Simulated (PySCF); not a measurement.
**NMR shielding calculation of C2H9PSi2**

C2H9PSi2, computed with GIAO X3LYP/pcSseg-1 NMR shielding, non-relativistic, gas phase (PySCF 2.14.0).

The geometry comes from this level: GFN2-xTB. It belongs to a series of runs on one base structure; here: X3LYP/pcSseg-1; grid level 3. Figures and captions count atoms from 1; the log counts them from 0 in places.

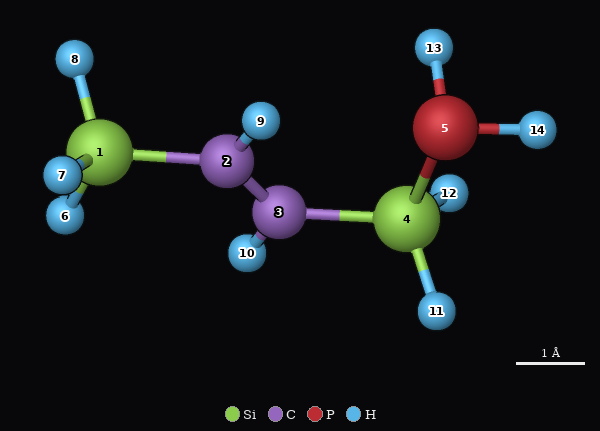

**Figure 1.** The structure as given in the input (ball-and-stick view, seen at a tilt; atoms are numbered from 1 in the order of the input). Bond lengths as drawn: C–C 1.33 Å, C–H 1.08 to 1.09 Å, C–Si 1.88 to 1.89 Å, H–P 1.38 Å, H–Si 1.46 to 1.47 Å and P–Si 2.24 Å.

Input file
```
{"job": {"kind": "nmr", "xc": "X3LYP", "basis": "pcSseg-1", "pop": true, "grid": 3}, "charge": 0, "multiplicity": 1}
Si    -2.709022     0.625836     0.006306
C     -0.846791     0.349281     0.041579
C     -0.229378    -0.817218     0.211868
Si     1.643911    -1.023159     0.257957
P      2.499421     1.033476    -0.003456
H     -3.388770    -0.640468     0.282715
H     -3.056650     1.623624     1.020392
H     -3.089559     1.119677    -1.320024
H     -0.222008     1.232150    -0.086176
H     -0.828282    -1.710630     0.343383
H      2.095181    -1.521261     1.563723
H      2.076572    -1.974710    -0.777375
H      2.257523     1.101669    -1.363481
H      3.797174     0.601260    -0.199577
```

The first line tells a small driver script what to run in PySCF; the rest is the geometry in Å.

Run on 1 CPU thread, shared host.

Command:
```bash
OMP_NUM_THREADS=1 python <driver script> task.json out
```

Output
```
coarse grid: 12624 points
cycle   1  E = -1001.7205033606  dE =  1.112e-01  |g| = 3.437e-01  |ddm| = 3.305e+00
cycle   2  E = -1001.7066249226  dE =  1.388e-02  |g| = 4.065e-01  |ddm| = 7.412e-01
cycle   3  E = -1001.7523864836  dE = -4.576e-02  |g| = 3.691e-02  |ddm| = 4.567e-01
cycle   4  E = -1001.7527590905  dE = -3.726e-04  |g| = 1.584e-02  |ddm| = 6.514e-02
cycle   5  E = -1001.7528193360  dE = -6.025e-05  |g| = 6.665e-03  |ddm| = 2.335e-02
cycle   6  E = -1001.7528287611  dE = -9.425e-06  |g| = 2.699e-03  |ddm| = 6.764e-03
final grid: 174048 points
cycle   7  E = -1001.7805174092  dE = -6.392e-06  |g| = 6.416e-03  |ddm| = 1.722e-02
cycle   8  E = -1001.7804959965  dE =  2.141e-05  |g| = 1.094e-02  |ddm| = 1.543e-02
cycle   9  E = -1001.7805282920  dE = -3.230e-05  |g| = 1.235e-03  |ddm| = 9.729e-03
cycle  10  E = -1001.7805286895  dE = -3.975e-07  |g| = 2.037e-04  |ddm| = 1.274e-03
cycle  11  E = -1001.7805287009  dE = -1.140e-08  |g| = 2.730e-05  |ddm| = 2.460e-04
cycle  12  E = -1001.7805287011  dE = -1.492e-10  |g| = 8.865e-06  |ddm| = 4.097e-05
```

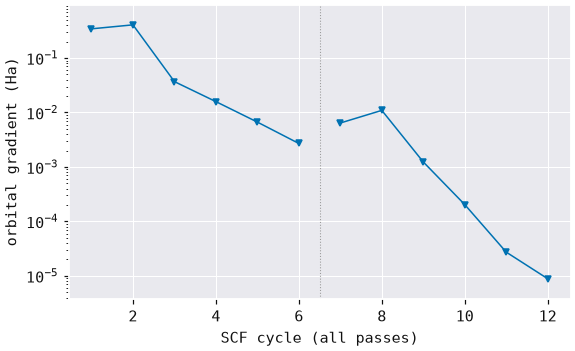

**Figure 2.** Convergence of the self-consistent field: orbital gradient against the SCF cycle. The dotted line marks the change from a coarse to the final integration grid. The first 6 cycles use a coarse grid, the final grid takes over at cycle 7, and the field converges after 12 cycles in all.

```
converged SCF energy = -1001.7805287011

GIAO shielding tensors (ppm)
atom      isotropic    diamagn.    paramagn.     s11        s22        s33       span
  0 Si     410.276     879.648    -469.372    362.177    412.536    456.115     93.937
  1 C       26.249     259.615    -233.367   -100.624      8.661    170.708    271.332
  2 C       27.526     258.776    -231.250    -95.164     12.834    164.908    260.072
  3 Si     389.268     880.921    -491.653    338.341    390.020    439.444    101.104
  4 P      611.927     967.916    -355.989    543.754    591.390    700.636    156.882
  5 H       27.849      29.116      -1.267     24.804     26.838     31.904      7.100
  6 H       27.611      28.655      -1.043     24.610     26.008     32.217      7.607
  7 H       27.625      28.805      -1.181     24.690     25.966     32.217      7.527
  8 H       25.000      34.908      -9.908     20.609     22.832     31.558     10.949
  9 H       24.674      32.816      -8.142     21.852     23.850     28.319      6.467
 10 H       27.332      29.365      -2.034     24.033     25.416     32.546      8.513
 11 H       26.971      29.610      -2.639     23.207     25.322     32.384      9.176
 12 H       30.959      31.556      -0.597     25.752     28.235     38.890     13.138
 13 H       30.967      29.282       1.685     26.074     27.250     39.579     13.505
```

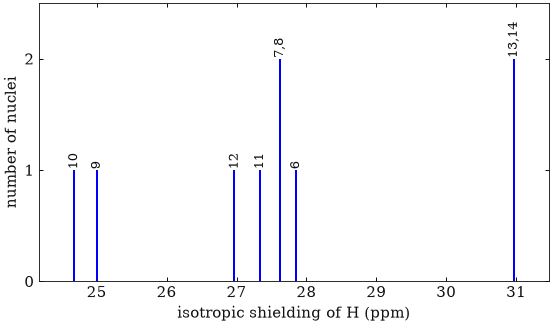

**Figure 3.** Isotropic shieldings of the hydrogen nuclei in this fixed geometry, labelled by atom number; shielding grows to the right, so chemical shift grows to the left. The least shielded is H10 (24.7 ppm), the most shielded H14 (31.0 ppm).

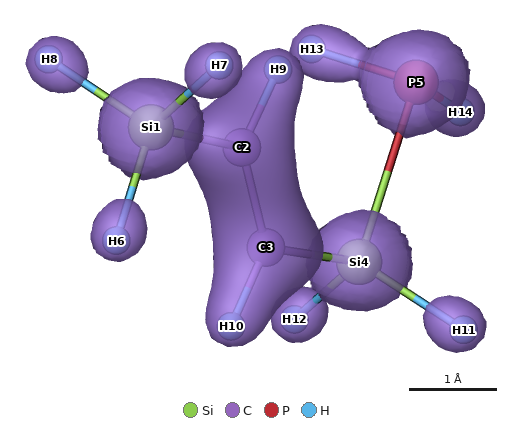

**Figure 4.** Isosurface of the total electron density at 1 e/Å³ (purple), seen at an oblique angle. At this value the surface falls into nine separate pieces. It is pinched off along the C–Si (1.88 Å) and Si–P (2.24 Å) contacts. On the grid the lowest density along these lines, outside the cores, is 2.3 e/Å³ (C–C, 1.33 Å), 0.79 e/Å³ (C–Si, 1.88 Å), 0.66 e/Å³ (Si–P, 2.24 Å) and 1.9 e/Å³ (C–H, 1.08 Å).

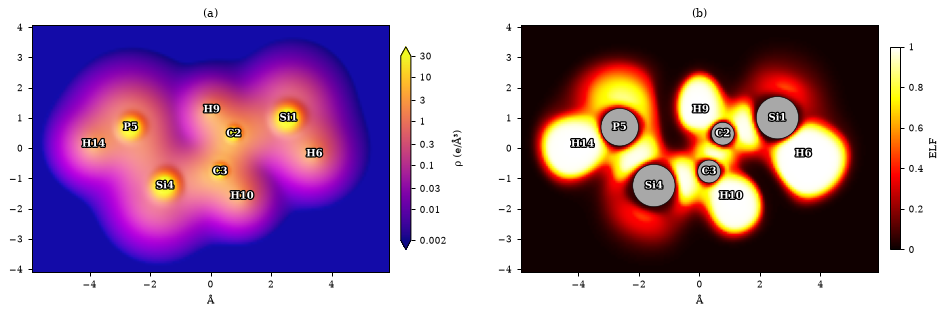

**Figure 5.** (a) electron density; (b) electron localisation function on the plane of atoms C2, Si1 and H6. Grey discs, where drawn, cover atomic cores. The section cuts through Si, C, P and H sites. Si–P (2.24 Å): ρ is about 0.76 e/Å³ halfway; the ELF peaks at about 0.95 between the atoms, as expected for localised, shared-pair bonding.

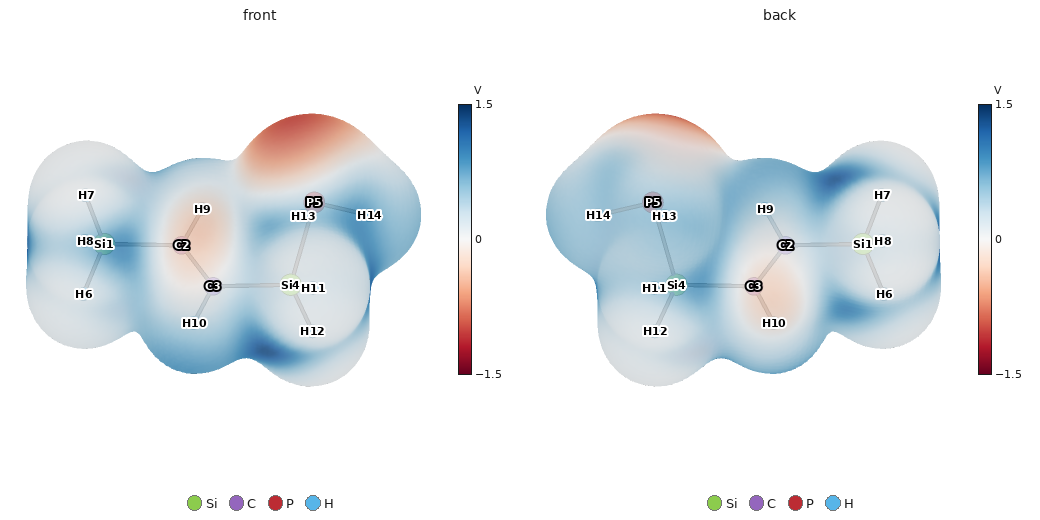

**Figure 6.** The molecular electrostatic potential painted on the density surface at 0.002 e/bohr³, seen at a tilt and from behind; red is negative and blue positive.

Results in brief

```csv
quantity,value
outcome,converged
total energy,−1001.780529 hartree
HOMO,−7.28 eV
LUMO,−0.90 eV
dipole moment,0.89 D
"isotropic shielding, Si",389.3 to 410.3 ppm
"isotropic shielding, C",26.2 to 27.5 ppm
"isotropic shielding, P",611.9 ppm
"isotropic shielding, H",24.7 to 31.0 ppm
wall time,22 s
peak memory,0.83 GiB
```

Notes

Settings chosen away from the usual ones: X3LYP/pcSseg-1; grid level 3.

Hardware used: one thread of Arm Neoverse V2. The machine was shared with other jobs.
